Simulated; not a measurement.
# The MXene V₃N₂: bands and energy distribution curves

The MXene sheet V₃N₂, without end groups, relaxed in the plane (a = 2.857 Å in the plane). On the left, the states along lines of the zone; on the right, cuts at fixed wave vector, each scaled to its own maximum. Calculated with the PBE functional (a plane-wave cutoff of 420 eV and 18 × 18 × 1 k-points). Zero is the Fermi level.

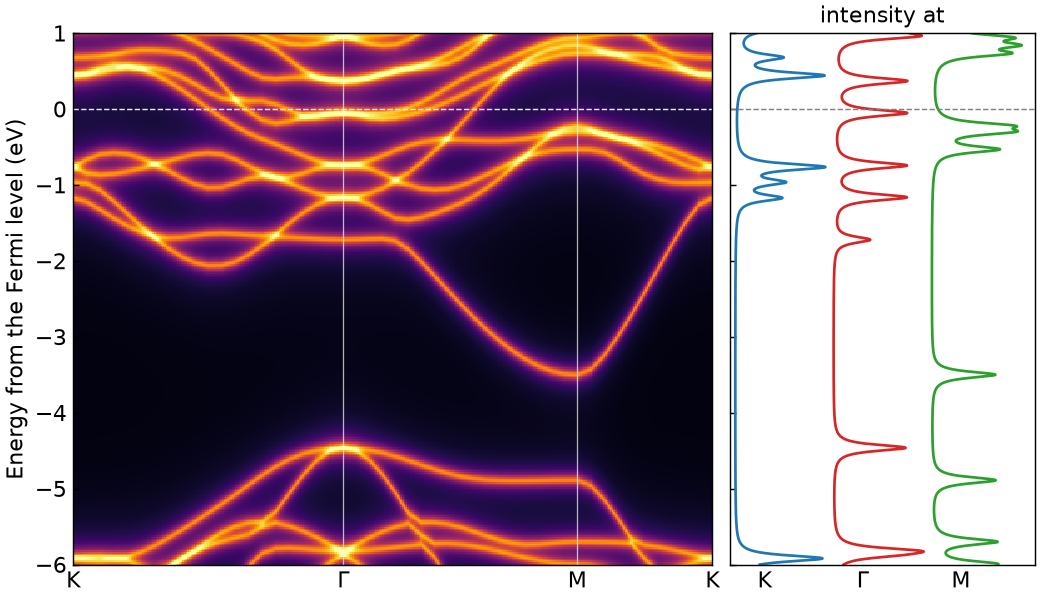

Bands cross the Fermi level on this path, so the sheet is a metal in this calculation. The curve at K has its uppermost filled peaks at −0.76, −0.96 and −1.17 eV.

For this picture levels are drawn 100 meV wide (full width at half height), and joined by number between the computed points, so a crossing can look like a narrow gap; bright means much weight. Intensities here are pure spectral weight; light polarisation and matrix elements would change them. Photoemission itself sees only the part below zero. Spin–orbit coupling is left out.

Cost of the run (SCF, states at listed k-points, fields at the nuclei and DOS, PBE, spin-polarised, V3N2, 5 atoms, k-mesh 18×18×1, cutoff 420 eV): 15 s of wall time on 8 threads of Arm Neoverse N1, shared host.
